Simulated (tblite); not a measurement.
C2H5FO2Si: geometry relaxation

C2H5FO2Si, computed with GFN2-xTB geometry optimisation, gas phase (tblite 0.8.0).

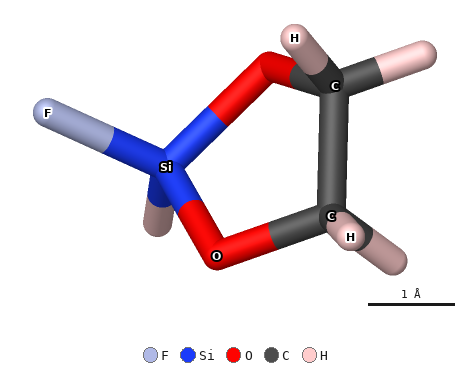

Figure 1. The input geometry (stick view, seen at a tilt). Bond lengths as drawn: C–C 1.53 Å, C–H 1.08 to 1.11 Å, C–O 1.43 to 1.45 Å, F–Si 1.60 Å, H–Si 1.49 Å and O–Si 1.66 to 1.67 Å.

Summary:

- outcome: converged
- total energy: −587.2760 eV
- hardware: 1 CPU thread, shared host
- peak memory: 0.18 GiB

Input file:
```
{"job": {"xc": "GFN2-xTB", "basis": "xTB", "kind": "relax"}, "charge": 0, "multiplicity": 1}
F      2.586000     0.407400    -0.575400
Si     1.448600    -0.274300     0.316300
O      0.394900    -1.108100    -0.663400
C     -0.926600    -0.576500    -0.408300
C     -0.753400     0.866500     0.071700
O      0.408000     0.900800     0.899800
H      1.993900    -1.127600     1.405100
H     -1.383500    -1.193000     0.387700
H     -1.538400    -0.651700    -1.300200
H     -0.596500     1.542100    -0.782400
H     -1.627600     1.217200     0.623200
```

The first line tells a small driver script what to run in tblite; the rest is the geometry in Å.

Run as:
```bash
OMP_NUM_THREADS=1 python <driver script> task.json out
```

Output:
```
step      E/eV     max force
  0    -587.09368    1.531
  1    -587.16988    0.806
  2    -587.20393    0.336
  3    -587.20913    0.229
  4    -587.21477    0.197
  5    -587.21828    0.224
  6    -587.22317    0.181
  7    -587.22528    0.145
  8    -587.22746    0.154
  9    -587.23037    0.189
 10    -587.23486    0.258
 11    -587.24023    0.251
 12    -587.24557    0.239
 13    -587.24993    0.199
 14    -587.25366    0.164
 15    -587.25810    0.220
 16    -587.26288    0.185
 17    -587.26611    0.136
 18    -587.26807    0.124
 19    -587.26945    0.113
 20    -587.27055    0.084
 21    -587.27174    0.103
 22    -587.27282    0.095
 23    -587.27361    0.070
 24    -587.27412    0.068
 25    -587.27445    0.041
 26    -587.27471    0.053
 27    -587.27492    0.038
 28    -587.27492    0.038
 29    -587.27500    0.032
 30    -587.27525    0.029
 31    -587.27531    0.030
 32    -587.27542    0.025
 33    -587.27550    0.028
 34    -587.27561    0.031
 35    -587.27567    0.025
 36    -587.27571    0.024
 37    -587.27574    0.019
 38    -587.27578    0.019
 39    -587.27581    0.016
 40    -587.27583    0.010
 41    -587.27584    0.007
 42    -587.27584    0.006
 43    -587.27585    0.006
 44    -587.27585    0.006
 45    -587.27586    0.008
 46    -587.27586    0.007
 47    -587.27587    0.006
 48    -587.27587    0.005
 49    -587.27587    0.005
 50    -587.27588    0.007
 51    -587.27589    0.009
 52    -587.27590    0.010
 53    -587.27591    0.011
 54    -587.27592    0.012
 55    -587.27594    0.013
 56    -587.27595    0.012
 57    -587.27597    0.013
 58    -587.27600    0.014
 59    -587.27602    0.011
 60    -587.27603    0.006
 61    -587.27603    0.007
 62    -587.27603    0.005
 63    -587.27604    0.005
 64    -587.27604    0.005
 65    -587.27604    0.003
```

Trajectory as extended XYZ (Å, eV, eV/Å), 10 of the 12 frames kept, from step=0 to step=65:
```
11
Properties=species:S:1:pos:R:3:forces:R:3 step=0 energy=-587.09368
F     2.5860    0.4074   -0.5754    0.0550  -0.0980   0.0230
Si    1.4486   -0.2743    0.3163   -0.6690  -0.3740   0.6750
O     0.3949   -1.1081   -0.6634   -0.4440   1.2190   0.8120
C    -0.9266   -0.5765   -0.4083    0.6130  -0.5210   0.2490
C    -0.7534    0.8665    0.0717    0.1600   0.1020   0.0730
O     0.4080    0.9008    0.8998    0.1950  -0.9690  -0.9530
H     1.9939   -1.1276    1.4051   -0.2930   0.6510  -0.7050
H    -1.3835   -1.1930    0.3877    0.1660   0.2190  -0.2240
H    -1.5384   -0.6517   -1.3002    0.0860  -0.0070  -0.2320
H    -0.5965    1.5421   -0.7824    0.0170  -0.1610   0.0980
H    -1.6276    1.2172    0.6232    0.1140  -0.0620   0.1840
11
Properties=species:S:1:pos:R:3:forces:R:3 step=5 energy=-587.21828
F     2.5820    0.3799   -0.5598    0.2020  -0.0270  -0.0930
Si    1.4335   -0.2798    0.3297   -0.1660   0.0020   0.0430
O     0.3800   -1.0631   -0.6377   -0.0890  -0.0300  -0.0580
C    -0.9244   -0.5781   -0.4056    0.0990  -0.1390  -0.0280
C    -0.7583    0.8617    0.0709    0.0180   0.0890   0.0700
O     0.4088    0.8729    0.8636    0.0120   0.0670   0.0200
H     1.9843   -1.0889    1.3744    0.0510   0.0280   0.0810
H    -1.3797   -1.1853    0.3828   -0.0590   0.0050  -0.0190
H    -1.5135   -0.6562   -1.3162    0.0180  -0.0160  -0.1110
H    -0.5980    1.5290   -0.7806   -0.0790   0.0080  -0.0390
H    -1.6092    1.2105    0.6523   -0.0070   0.0130   0.1350
11
Properties=species:S:1:pos:R:3:forces:R:3 step=11 energy=-587.24023
F     2.6395    0.3040   -0.5657   -0.0950  -0.0740   0.0380
Si    1.4376   -0.2749    0.3252    0.0940   0.0220  -0.0500
O     0.3794   -1.0633   -0.6348   -0.0040  -0.0290   0.0660
C    -0.9244   -0.5847   -0.4213   -0.1330   0.2020   0.0680
C    -0.7728    0.8676    0.0893   -0.0320  -0.0990  -0.1160
O     0.4255    0.8979    0.8347   -0.0480   0.0470  -0.1350
H     1.9968   -1.0371    1.4049   -0.0280   0.0170   0.0320
H    -1.4186   -1.1899    0.3474    0.0630  -0.0560  -0.0580
H    -1.4874   -0.6587   -1.3578    0.0950   0.0960   0.1210
H    -0.6726    1.5368   -0.7745   -0.0300   0.0390   0.1380
H    -1.5977    1.2051    0.7268    0.1190  -0.1650  -0.1040
11
Properties=species:S:1:pos:R:3:forces:R:3 step=23 energy=-587.27361
F     2.7004    0.1249   -0.6006   -0.0100   0.0260  -0.0010
Si    1.4556   -0.2685    0.3213   -0.0010   0.0070  -0.0020
O     0.3819   -1.1009   -0.5769   -0.0120   0.0170   0.0030
C    -0.9116   -0.5725   -0.4445   -0.0090  -0.0350   0.0170
C    -0.7841    0.8654    0.1026    0.0260   0.0430  -0.0090
O     0.4894    0.9922    0.6848   -0.0070  -0.0190   0.0000
H     1.9623   -0.9199    1.4990   -0.0290  -0.0100  -0.0060
H    -1.4708   -1.1958    0.2574   -0.0410  -0.0520   0.0230
H    -1.4066   -0.5929   -1.4171    0.0370  -0.0170  -0.0110
H    -0.8632    1.5940   -0.7085   -0.0220   0.0400   0.0020
H    -1.5477    1.0765    0.8565    0.0670  -0.0010  -0.0160
11
Properties=species:S:1:pos:R:3:forces:R:3 step=29 energy=-587.27500
F     2.7037    0.1084   -0.6072    0.0010   0.0220   0.0120
Si    1.4580   -0.2668    0.3204   -0.0050  -0.0010  -0.0050
O     0.3816   -1.1053   -0.5675   -0.0040  -0.0260   0.0180
C    -0.9105   -0.5733   -0.4464    0.0030  -0.0020  -0.0040
C    -0.7824    0.8669    0.1028   -0.0070  -0.0060   0.0070
O     0.4986    1.0036    0.6628    0.0070   0.0130  -0.0220
H     1.9477   -0.9072    1.5114   -0.0040  -0.0100  -0.0110
H    -1.4834   -1.1973    0.2472    0.0030  -0.0020  -0.0220
H    -1.3873   -0.5910   -1.4281   -0.0040  -0.0110   0.0030
H    -0.8926    1.6041   -0.6978    0.0110  -0.0040   0.0100
H    -1.5280    1.0606    0.8766    0.0000   0.0260   0.0150
11
Properties=species:S:1:pos:R:3:forces:R:3 step=35 energy=-587.27567
F     2.7044    0.1208   -0.6016    0.0030   0.0060  -0.0040
Si    1.4579   -0.2673    0.3191    0.0000  -0.0030   0.0010
O     0.3790   -1.1120   -0.5597   -0.0040  -0.0030  -0.0010
C    -0.9123   -0.5751   -0.4453    0.0040   0.0050   0.0030
C    -0.7820    0.8670    0.1033   -0.0070  -0.0130  -0.0100
O     0.5022    1.0065    0.6547   -0.0010   0.0070   0.0030
H     1.9462   -0.9136    1.5066    0.0060  -0.0100   0.0050
H    -1.4889   -1.2014    0.2431   -0.0020   0.0250  -0.0040
H    -1.3854   -0.5937   -1.4293    0.0090   0.0050   0.0110
H    -0.8930    1.6037   -0.6974   -0.0090  -0.0080  -0.0080
H    -1.5227    1.0678    0.8805    0.0020  -0.0100   0.0050
11
Properties=species:S:1:pos:R:3:forces:R:3 step=41 energy=-587.27584
F     2.7042    0.1258   -0.6000   -0.0010  -0.0030  -0.0010
Si    1.4583   -0.2677    0.3196   -0.0010   0.0000   0.0010
O     0.3785   -1.1144   -0.5564   -0.0030   0.0000   0.0050
C    -0.9118   -0.5749   -0.4449   -0.0030  -0.0010  -0.0010
C    -0.7818    0.8666    0.1026    0.0010  -0.0020  -0.0020
O     0.5032    1.0077    0.6516    0.0040   0.0060   0.0000
H     1.9470   -0.9182    1.5052    0.0020   0.0000  -0.0010
H    -1.4928   -1.1969    0.2430    0.0010  -0.0020   0.0020
H    -1.3828   -0.5929   -1.4294    0.0030   0.0000  -0.0050
H    -0.8964    1.6012   -0.6995   -0.0020   0.0050   0.0040
H    -1.5204    1.0663    0.8821   -0.0020  -0.0040  -0.0020
11
Properties=species:S:1:pos:R:3:forces:R:3 step=53 energy=-587.27591
F     2.7037    0.1216   -0.6025    0.0010   0.0010   0.0000
Si    1.4590   -0.2670    0.3209   -0.0050   0.0010  -0.0040
O     0.3779   -1.1175   -0.5493   -0.0080  -0.0020   0.0000
C    -0.9116   -0.5748   -0.4459   -0.0040   0.0050   0.0020
C    -0.7822    0.8671    0.1030   -0.0010  -0.0050  -0.0010
O     0.5047    1.0105    0.6477   -0.0050   0.0030  -0.0050
H     1.9504   -0.9163    1.5058    0.0010   0.0030   0.0060
H    -1.4985   -1.1953    0.2386    0.0050   0.0000  -0.0030
H    -1.3763   -0.5931   -1.4337    0.0040   0.0080   0.0030
H    -0.9025    1.6044   -0.6962    0.0040  -0.0090   0.0050
H    -1.5190    1.0631    0.8856    0.0070  -0.0040  -0.0030
11
Properties=species:S:1:pos:R:3:forces:R:3 step=59 energy=-587.27602
F     2.7025    0.1127   -0.6079    0.0010   0.0020  -0.0020
Si    1.4594   -0.2668    0.3215    0.0040  -0.0040   0.0010
O     0.3747   -1.1249   -0.5364    0.0050  -0.0050  -0.0020
C    -0.9123   -0.5743   -0.4477    0.0030  -0.0070  -0.0010
C    -0.7828    0.8659    0.1054    0.0030   0.0020  -0.0010
O     0.5079    1.0149    0.6377    0.0090   0.0040   0.0030
H     1.9554   -0.9048    1.5108   -0.0030   0.0010   0.0040
H    -1.5112   -1.1940    0.2265   -0.0040  -0.0030   0.0010
H    -1.3625   -0.5867   -1.4422   -0.0070   0.0030   0.0000
H    -0.9138    1.6047   -0.6899   -0.0050   0.0080  -0.0050
H    -1.5119    1.0560    0.8962   -0.0060  -0.0020   0.0020
11
Properties=species:S:1:pos:R:3:forces:R:3 step=65 energy=-587.27604
F     2.7024    0.1112   -0.6092    0.0000  -0.0010   0.0010
Si    1.4599   -0.2672    0.3216    0.0000   0.0000   0.0000
O     0.3747   -1.1266   -0.5345    0.0000   0.0020   0.0000
C    -0.9120   -0.5745   -0.4481    0.0000   0.0000  -0.0010
C    -0.7824    0.8658    0.1057    0.0000   0.0000   0.0000
O     0.5093    1.0158    0.6357    0.0000  -0.0010  -0.0020
H     1.9553   -0.9022    1.5128   -0.0030   0.0010  -0.0010
H    -1.5133   -1.1942    0.2242    0.0010   0.0010   0.0010
H    -1.3614   -0.5849   -1.4431    0.0010  -0.0020  -0.0010
H    -0.9163    1.6055   -0.6886    0.0000   0.0010   0.0000
H    -1.5109    1.0541    0.8977    0.0010  -0.0010   0.0020
```

The GFN2-xTB geometry optimisation behind this (11 atoms in its input) took 0.33 s of wall time on one thread of Intel Xeon at 2.7 GHz. The machine was shared with other jobs.
